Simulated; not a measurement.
```sh
dft run in.yaml --threads 2 --pin off --events-out ev --progress --plain --max-ram 4352MiB
```

```yaml
crystal:
  periodic: [false, false, false]
  atoms:
    - {symbol: B, position_ang: [-0.435603, -0.491729, 1.028865]}
    - {symbol: C, position_ang: [0.044586, 0.836277, -1.391901]}
    - {symbol: C, position_ang: [0.461065, 0.060426, -0.353952]}
    - {symbol: C, position_ang: [-0.289402, 1.549360, -2.372833]}
    - {symbol: H, position_ang: [1.490212, -0.303048, -0.317861]}
    - {symbol: H, position_ang: [0.285922, 0.598980, 0.771501]}
    - {symbol: H, position_ang: [-0.236723, -0.976717, -0.196587]}
    - {symbol: H, position_ang: [0.207523, -1.158959, 1.767755]}
    - {symbol: H, position_ang: [-1.568198, -0.153588, 1.090029]}
basis:
  gaussian: {orbitals: def2-TZVPP}
hamiltonian: {xc: {name: wB97M-V}}
```

Describe the molecule in this file.

The molecule is C₃H₅B. This geometry has Cs symmetry. Coordination, clear cases only: 1 C linear.

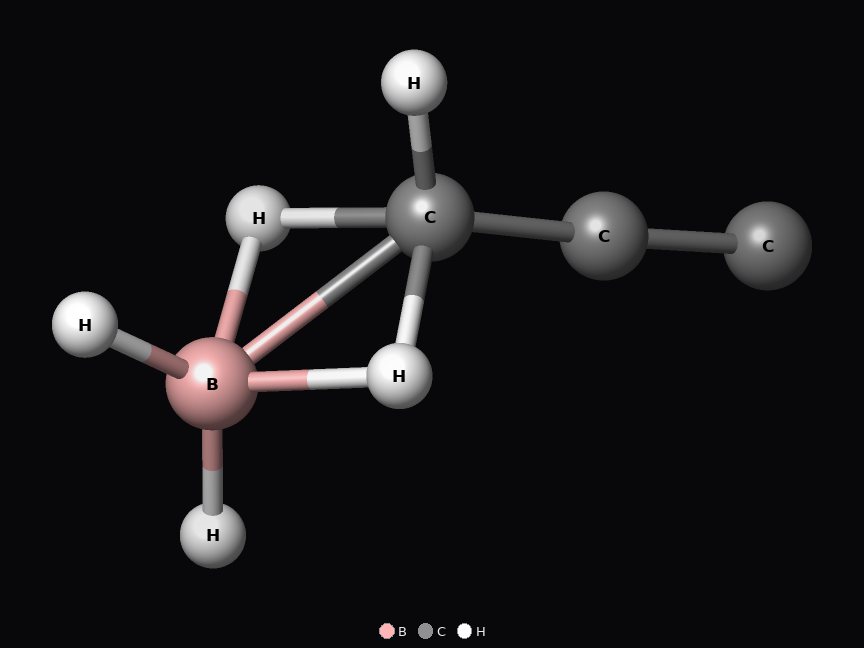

Cost: the wB97M-V/def2-TZVPP run behind this (9 atoms in its input) took 8.5 s of wall time on 2 threads of Arm Neoverse V1. The host was shared with other jobs. The program was a development build.
